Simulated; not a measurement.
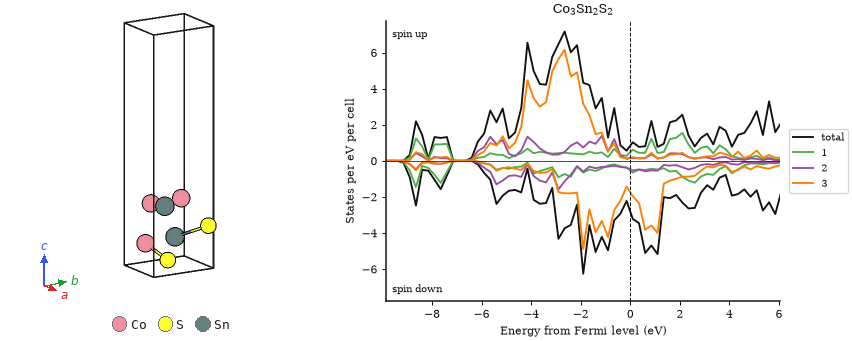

Density of states, beside the structure. Energies are counted from the Fermi level. The partial curves are projected on Löwdin-orthogonalised atomic shells. Spin-down states are drawn negative.

The material is Co3Sn2S2 (slab), 7 atoms in the cell.

Level of theory: DFT with r2SCAN, PAW plane waves, spin-polarised, 4×4×1 k mesh, Fermi-Dirac smearing of 0.1 eV.

Q: The numbered curves are projections. Which is which? The candidates: Co, S, Sn.

A: 1 is Sn; 2 is S; 3 is Co.

Q: What is the density of states at the Fermi level?

A: It is a metal. The density of states at the Fermi level is about 3.5 per eV and cell (mean within 0.25 eV), or 0.5 per atom.

Time and hardware: the run behind this (7 atoms in its input) needed 4.3 min of wall time on 2 threads (processor not recorded). The program was a development build.
